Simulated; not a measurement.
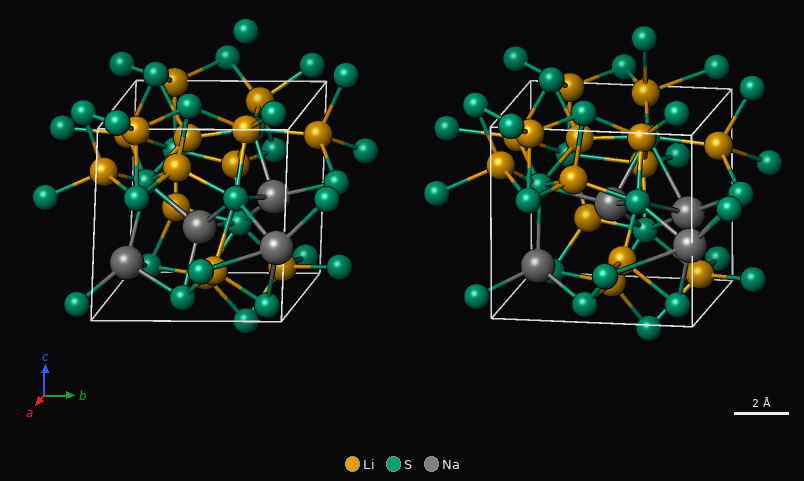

Two geometries of an amorphous cell of composition NaLi$_{3}$S$_{2}$ (coarse preliminary run), drawn at one scale. One is the start of a relaxation, the other its converged end. A ball-and-stick model of the cell of the calculation (origin shifted), seen slightly off an axis.

Theory: DFT PBE+D3(BJ), scalar-relativistic, plane waves, PAW. (plane-wave cutoff 420 eV; k-point mesh 2 × 2 × 2; occupations gaussian; smearing width 0.1 eV; mesh shifted by (0.5, 0.5, 0.5); no spin polarisation; cell and atoms relaxed; force threshold 0.04 eV/Å; at most 70 steps)

Which of the two is the end point?

Answer. The left one is the relaxed one. Case: the last frame of the dynamics. The largest move relative to the cell is that of a Na atom, 1.13 Å along [3 −1 −3]. By element the largest moves are Na 1.13 Å, Li 0.96 Å, S 0.33 Å. The drawn cell changes as follows: a 7.431 → 7.278 Å (−2.1 %), b 7.651 → 7.261 Å (−5.1 %), c 7.356 → 7.353 Å (0.0 %), α 89.3° → 85.2°, β 88.7° → 90.5°, γ 88.8° → 88.4°; the volume changes by −7.4 %. Among the contacts that change: Na–S 2.866 → 4.259 Å, Na–S 3.993 → 2.728 Å, Li–S 3.714 → 2.537 Å, Li–S 3.534 → 2.468 Å. New near contacts form: Li–S (3.53 → 2.47 Å), Li–S (3.71 → 2.54 Å), Na–S (3.84 → 3.11 Å), Na–S (3.99 → 2.73 Å). Near contacts open: Li–S (2.75 → 3.79 Å), Na–S (2.87 → 4.26 Å). Among the angles between lasting bonds that change: S–Li–S 104.8° → 131.3°, S–Na–S 124.7° → 99.0°, S–Na–S 74.2° → 97.2°. After 10 accepted moves (11 points after the start) the energy has fallen by 54.7 meV per atom. Largest force component: 0.85 eV/Å at the start, 0.014 eV/Å at the end. The pressure goes from −1.67 to 0.02 GPa. The SCF was repeated once at an unchanged geometry on a basis and grid sized afresh for the cell, which shifted the energy by less than 0.05 meV per atom at most. Cost: 3.8 min on 2 threads of Arm Neoverse N1 (shared host), peak memory 0.73 GiB.

Limits of the set-up: the periodic images lie only 7.4 Å apart, so the values are limited by the cell's size.
